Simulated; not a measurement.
**CH$_{4}$AlClO$_{2}$: density, localisation and related maps**

```yaml
atoms:
  - { symbol: O, position_ang: [1.9197, 0.0055, -0.1494] }
  - { symbol: C, position_ang: [0.7089, -0.6879, -0.4377] }
  - { symbol: Al, position_ang: [-0.9453, 0.3563, 0.0707] }
  - { symbol: O, position_ang: [-1.9769, -0.2922, 1.3601] }
  - { symbol: Cl, position_ang: [-1.3242, 2.2979, -0.8863] }
  - { symbol: H, position_ang: [1.9410, 0.7576, -0.8715] }
  - { symbol: H, position_ang: [0.7558, -1.6197, 0.1610] }
  - { symbol: H, position_ang: [0.7007, -0.9336, -1.5228] }
  - { symbol: H, position_ang: [-1.6913, 0.0698, 2.2587] }
```

Method: SCF lc_wpbe, Gaussian basis.

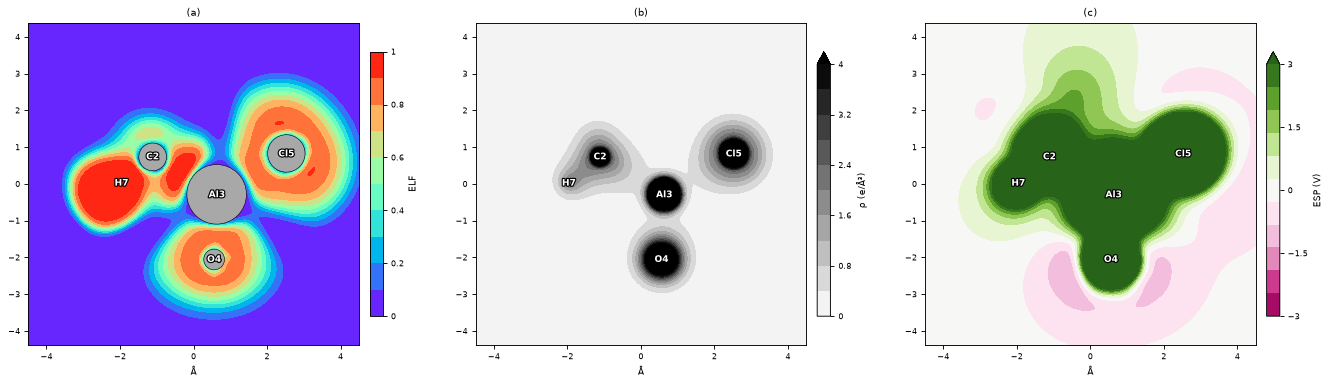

Figure 1. (a) ELF; (b) electron density; (c) electrostatic potential on the plane of atoms O4, Al3 and Cl5. Grey discs cover the atomic cores in the ELF map.

> What do the fields say about this system?

The section cuts through C, Al, O, Cl and H sites.
Al–O (1.77 Å): the density is about 0.8 e/Å³ at the midpoint; the ELF peaks at about 0.85 in the valence shell of O, 0.6 Å from its nucleus, and is about 0.55 at the midpoint.
C–Al (2.02 Å): ρ at the midpoint is about 0.69 e/Å³; the ELF peaks at about 1 between the atoms: a polar covalent bond.
Al–Cl (2.20 Å): ρ at the midpoint is about 0.63 e/Å³; the ELF peaks at about 0.85 in the valence shell of Cl, 1.0 Å from its nucleus, and is about 0.85 at the midpoint.
C–H (1.11 Å): ρ at the midpoint is about 2 e/Å³; the ELF climbs to about 1 towards the hydrogen, as it does in any bond to H (a covalent bond by its length).
The ELF also peaks beside O4 and Cl5, away from the bonds: lone-pair regions.
In this plane, outside the dense part of the molecule, the potential is most negative (−1.3 V) near O4.

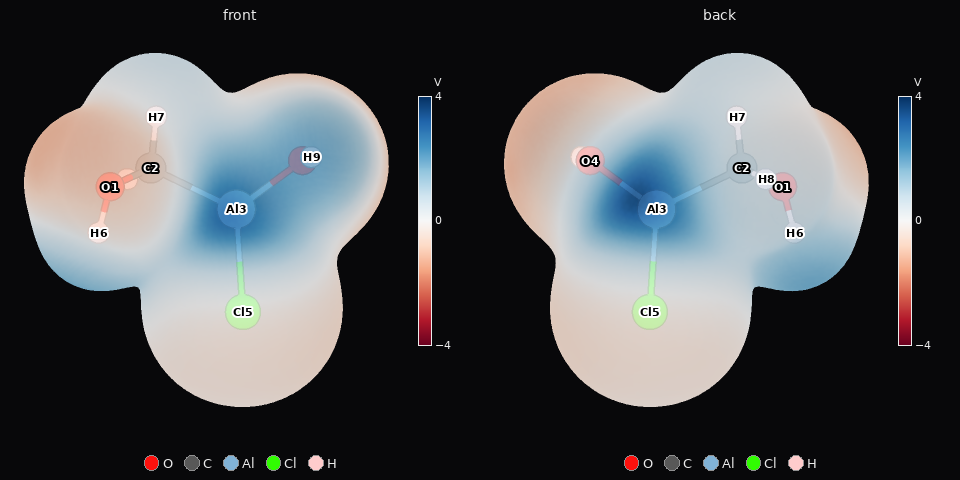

Figure 2. The molecular electrostatic potential painted on the density surface at 0.001 e/bohr³, seen from the front and from behind; the colour scale runs from red (negative) to blue (positive).

> Where is the surface potential most negative and most positive?

The most negative region (about −1.2 V) lies over O1 and O4, the most positive (about +3.4 V) over Al3.

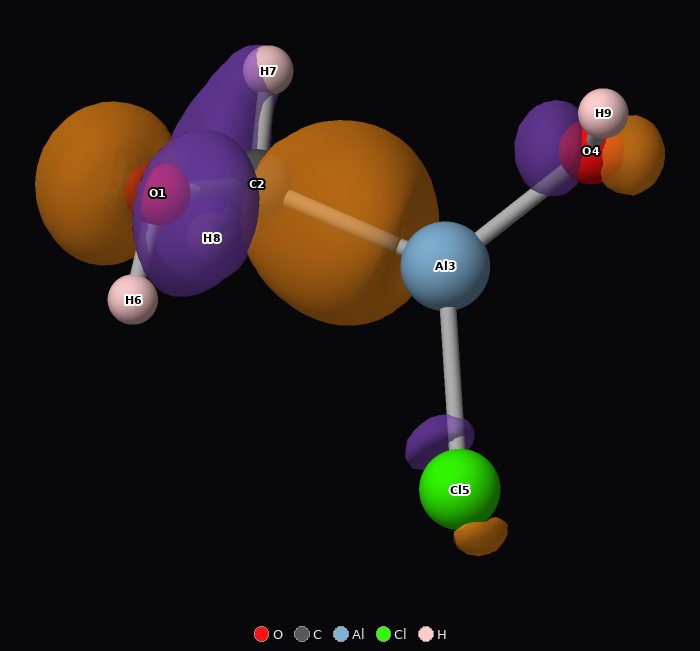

Figure 3. The HOMO at ±0.15 Å⁻³ᐟ² (orange and purple are the two phases), seen at a tilt.

> Describe this orbital and give its energy.

By Hirshfeld shares it lies mainly on O1 (about 40 %), C2 (about 25 %) and Al3 (about 15 %); π-antibonding (π*) across O1–C2. Its energy is −9.86 eV.

The run behind this (9 atoms in its input) took 6.4 s on one thread of Arm Neoverse V1. The host was shared with other jobs. The program was a development build.
